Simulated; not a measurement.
# Ir4W: what a guessed cell relaxes into, part 2 of 2

Where does this trial cell of Ir4W go when cell and atoms are let free?

DFT PBE, scalar-relativistic, plane waves, PAW. The steps go on from the part before.

### 4 Spin check on a coarse mesh

File input.yaml:

```yaml
crystal:
  lattice:
    - [5.2082429587, 0.0, 0.0]
    - [-2.6041214794, 4.5104707113, 0.0]
    - [0.0, 0.0, 4.7652526995]
  atoms:
    - { symbol: Ir, position: [0.5, 0.0, 0.0], spin: 1.0 }
    - { symbol: Ir, position: [0.0, 0.5, 0.0], spin: 1.0 }
    - { symbol: Ir, position: [0.5, 0.5, 0.0], spin: 1.0 }
    - { symbol: Ir, position: [0.0, 0.0, 0.5], spin: 1.0 }
    - { symbol: W, position: [0.0, 0.0, 0.0] }
basis:
  ecutwfc: 420
kpoints:
  mp_grid: { grid: [6, 6, 4] }
hamiltonian:
  xc: pbe
scf:
  occupations: { method: gaussian, width: 0.1 }
  lower_state_search: "off"
output:
  forces: true
  stress: true
  eigenvalues: true
  populations: true
magnetization:
  spin_polarized: true
```

Started as:

```bash
dft run input.yaml --threads 1 --pin off --max-ram 2560MiB --backend cpu --events-out ev --progress --plain --runs-dir out
```

Standard output (excerpt; [...] marks lines left out):

```text
[...]
SCF converged after 29 iterations
Magnetization: -0.0000 μB (41.0000 up, 41.0000 down)
Absolute magnetization: 0.0000 μB (∫|ρ↑−ρ↓|, with the PAW one-centre terms)
Spin contamination: 0.0000 ħ² per cell (⟨S²⟩ above its minimum at these occupations)
Per-site moments (μB) at R_I (Å): [(-3.3242542208605366e-7, 1.0742001102300143), (-3.3242542185302934e-7, 1.0742001102300143), (-3.324254220206599e-7, 1.0742001102300143), (-6.43286317472384e-6, 0.9828333692718751), (-9.261741292228557e-6, 0.9828333692718751)]
Free energy (F): -58118.521219 eV
[...]
E sigma→0 (E₀):  -58118.495714 eV
Entropy (-TS):   -0.051010 eV (-10.202 meV/atom)
Fermi energy:    13.819108 eV
[...]
--- Forces (eV/Å), atoms counted from 1 ---
  atom   1  Ir     0.00000000     0.00000000     0.00000000
  atom   2  Ir     0.00000000    -0.00000000     0.00000000
  atom   3  Ir    -0.00000000     0.00000000     0.00000000
  atom   4  Ir    -0.00000000     0.00000000     0.00000000
  atom   5  W     -0.00000000    -0.00000000     0.00000000
[...]
--- Stress (GPa, compression-positive) ---
        0.093017       0.000000      -0.000000
        0.000000       0.093017      -0.000000
       -0.000000      -0.000000       0.299620
  P = ⅓ Tr σ = 0.1619 GPa (1.619 kbar)
--- Band table (eV; the first three rows and the last of 42) ---
[...]
--- Löwdin populations: 5 sites ---
  site symbol       q [e]    m [muB]
     0     Ir     16.8893    -0.0000
     1     Ir     16.8893    -0.0000
     2     Ir     16.8893    -0.0000
     3     Ir     16.8078    -0.0000
     4      W     13.9518    -0.0000
  spilling = 0.006984 (of n_electrons = 82.000000)
```

Wall time 74 s (1 thread of Arm Neoverse N1, shared host); peak memory 0.47 GiB.

Site by site:

```
atom  Löwdin electrons
 Ir1             16.89
 Ir2             16.89
 Ir3             16.89
 Ir4             16.81
  W5             13.95
```

The Löwdin counts miss 0.57 of the 82 electrons, which the atomic orbitals do not span, so they are no charges.

The same cell is solved with trial moments on Ir. The largest site moment that stays is 0.00 μB and the cell's total 0.00 μB. The workflow keeps spin only above 0.25 μB on a site, so the next run goes without spin.

### 5 Full relaxation

The end of the coarse run is made exact in the group found at a tolerance of 0.06 Å and reduced to its primitive cell.

File input.yaml:

```yaml
crystal:
  lattice:
    - [5.2082429587, 0.0, 0.0]
    - [-2.6041214794, 4.5104707113, 0.0]
    - [0.0, 0.0, 4.7652526995]
  atoms:
    - { symbol: Ir, position: [0.5, 0.0, 0.0] }
    - { symbol: Ir, position: [0.0, 0.5, 0.0] }
    - { symbol: Ir, position: [0.5, 0.5, 0.0] }
    - { symbol: Ir, position: [0.0, 0.0, 0.5] }
    - { symbol: W, position: [0.0, 0.0, 0.0] }
basis:
  ecutwfc: 420
kpoints:
  mp_grid: { grid: [12, 12, 8] }
hamiltonian:
  xc: pbe
scf:
  occupations: { method: gaussian, width: 0.1 }
output:
  forces: true
  stress: true
  eigenvalues: true
  write_density: true
  write_potential: true
  elf: true
  volumetric_format: npy
relax:
  adjacent_minimum: "off"
  f_tol: 0.01
  max_steps: 80
  cell: { stress_tol: 0.05 }
```

Started as:

```bash
dft run input.yaml --threads 1 --pin off --max-ram 2560MiB --backend cpu --events-out ev --progress --plain --runs-dir out
```

Standard output (excerpt; [...] marks lines left out):

```text
Warning: RAYON_NUM_THREADS=1 ignored (pool sized by the plan → 1); use --threads N
[...]
Pseudopotentials: kind: paw
Pseudopotential: Ir, paw, valence charge 17, recommended cutoff 420 eV (normal), Ir.paw
Pseudopotential: W, paw, valence charge 14, recommended cutoff 420 eV (normal), W.paw
Functional definition: PBE
[...]
Crystal: 5 atoms, lattice volume = 111.944 Å³
Basis set: ecut = 420 eV, 2133 PW (Γ), exchange–correlation on 72×72×64 points (8 copies of the dense FFT grid, shifted against one another)
Bands: 50, of which v1, the nominal top of the filled ones, is band 41 counted from 1 (40 counted from 0)
Symmetry: 24 space group operations
Space group: P6/mmm (ITA 191), of the structure as read, at distance tolerance 4.8e-5 Å
k-points: 95 of 1152
[...]
SCF iter   1: F=—  HF=-58118.565123 eV  |F-HF|=—  |Δ(HF+E_count)|=         —  Δρ=1.91e-2  dr2=9.35e-1  ethr=1.77e-3  ⟨swp⟩=5.9  Hψ=16667  notcnv=0
[...]
       -0.005524      -0.000000       0.000000
       -0.000000      -0.005524       0.000000
        0.000000       0.000000      -0.001198
  P = ⅓ Tr σ = -0.0041 GPa (-0.041 kbar)
--- Band table (eV; the first three rows and the last of 95) ---
[...]
--- Relaxed structure (3 steps of the walk, 3 accepted, 1 SCFs on fresh bases) ---
  F+E_penalty+E_count = -58118.51011771 eV   max|allowed force component| = 5.806e-29 eV/Å   (the final SCF, on the basis selected at the relaxed cell)
  cell:  # Å, volume = 111.8202 Å³
    - [5.208805608717161, 2.8870630747797654e-11, 6.462267017499194e-31]
    - [-2.604402804383583, 4.5109579805094935, 1.0097117458449478e-19]
    - [5.078032480968123e-34, 1.0667471158957569e-19, 4.758972863716183]
  atoms:
    - { symbol: Ir, position: [0.5, -1.605588949652895e-51, 0.0] }
    - { symbol: Ir, position: [-1.2543446572920567e-40, 0.5000000000000001, 0.0] }
    - { symbol: Ir, position: [0.5, 0.5, 1.504632769052528e-36] }
    - { symbol: Ir, position: [2.256949153578792e-36, 0.0, 0.5] }
    - { symbol: W, position: [-6.379753641809414e-37, 4.083112998228536e-48, 1.877744933484002e-83] }
```

Run time: 3.6 min. Hardware: 1 thread of Arm Neoverse N1, shared host; peak memory 0.63 GiB.

The steps of the relaxation:

| step | E - E(step 1) (eV/cell) | largest force component (eV/Å) | pressure (GPa) | volume (Å³) |
| --- | --- | --- | --- | --- |
| 1 | 0.0000 | 0.0000 | -0.10 | 111.94 |
| 2 | -0.0002 | 0.0000 | 0.06 | 111.75 |
| 3 | -0.0002 | 0.0000 | 0.00 | 111.82 |
| 4 | -0.0002 | 0.0000 | 0.00 | 111.82 |

Step 1 is the start. Step 4 repeats the geometry before it on a plane-wave basis chosen anew for that cell, so its energy need not be comparable with the rows above.

|  | before | after | change |
| --- | --- | --- | --- |
| a (Å) | 5.208 | 5.209 | 0.0 % |
| b (Å) | 5.208 | 5.209 | 0.0 % |
| c (Å) | 4.765 | 4.759 | -0.1 % |
| volume (Å³/atom) | 22.39 | 22.36 | -0.1 % |
| shortest distance (Å) | 2.383 | 2.379 | -0.1 % |
| space group (0.01 Å) | P6/mmm | P6/mmm | same |

The run keeps the 24 symmetry operations of the start, so it could not have lowered the symmetry.

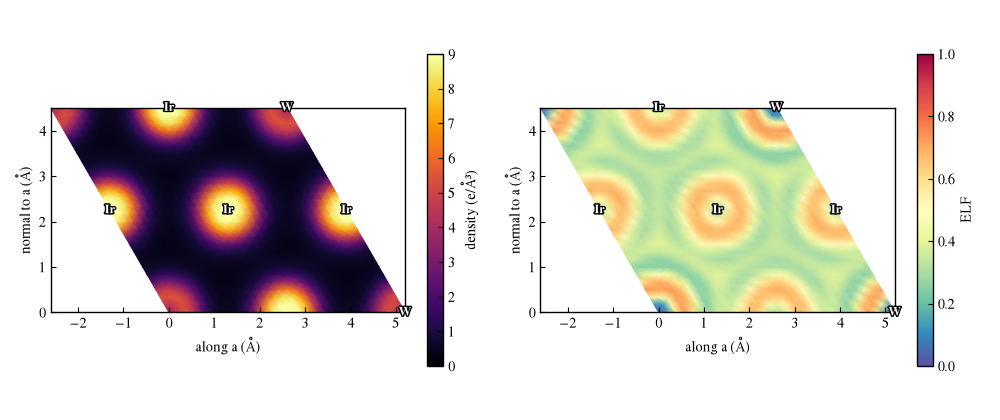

Density (left) and ELF (right) in a lattice plane of the grid's cell (edges 5.21 and 5.21 Å, at 0.000 of the third edge), which holds Ir and W. Only atoms in the plane are labelled. Both are smooth fields of the valence electrons: close to the nuclei they are not physical.

### 6 What came out

This closing draws on all 2 parts. Changes of volume or cell count from the first structure of part 1.

```
                              quantity                                                                       value
symmetry at the end (tolerance 0.05 Å)                                                space group P6/mmm (No. 191)
                     conventional cell  a = 5.209 Å, b = 5.209 Å, c = 4.759 Å, α = 90.00°, β = 90.00°, γ = 120.00°
                                volume                                                               22.36 Å³/atom
              energy over the elements                                                               +1.52 eV/atom
                       gap on the mesh                                                                none (metal)
```

What this shows: The symmetry goes from space group P-62m (No. 189) to space group P6/mmm (No. 191), and the volume per atom grows by 37.3 % from the first guess. With a positive formation energy it can't be a ground state. No finished test with a distortion of lower symmetry is shown, so the end may be a saddle point. Spin-orbit coupling is left out for Ir, W. Other magnetic orders were not searched.
